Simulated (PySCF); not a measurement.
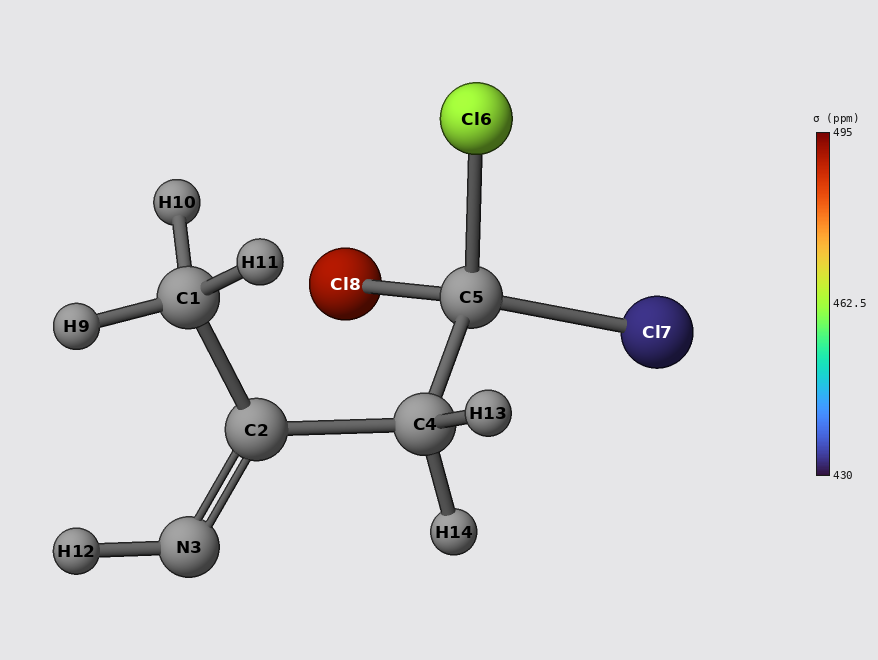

Atoms are coloured by their isotropic NMR shieldings (Cl only, the others grey). Geometry: an end point of a reaction path computed with GFN2-xTB. Level of theory: GIAO PBE0/pcSseg-1 NMR shielding, non-relativistic, gas phase (PySCF 2.14.0).

Give the isotropic NMR shieldings of the Cl atoms atom by atom.

```
atom  σ (ppm)
 Cl6    462.6
 Cl7    433.0
 Cl8    490.6
```

Cost: the PBE0/pcSseg-1 NMR shielding run behind this (14 atoms in its input) took 73 s of wall time on one thread (processor not recorded).
